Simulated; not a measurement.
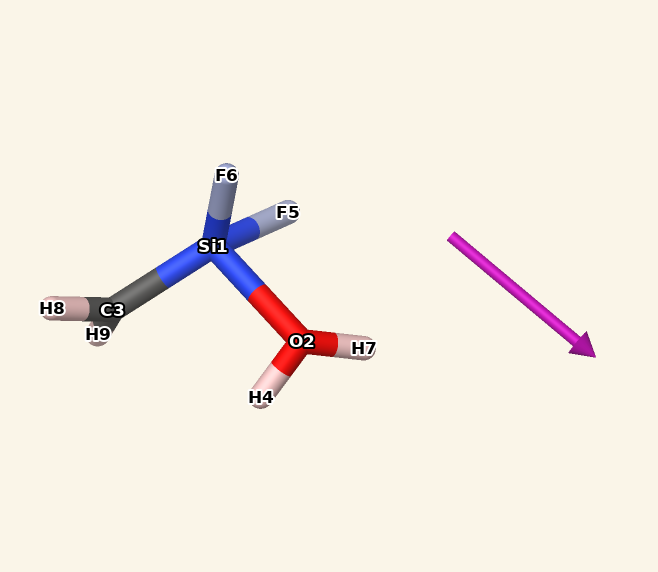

The arrow beside the molecule shows the direction of the dipole moment, from the negative to the positive end (its length means nothing). The geometry was computed by an optimisation with PBE0-D4/def2-TZVP. Method: RKS PBE0-D4/def2-TZVP.

Q: How large is the dipole moment?

A: 4.33 D; it points from the side of H8 to the side of H7 (the outermost atoms at the two ends).

The PBE0-D4/def2-TZVP run behind this (9 atoms in its input) took 19 s of wall time on 4 threads of Arm Neoverse V2. The host was shared, so the time is rough. The program was a development build.
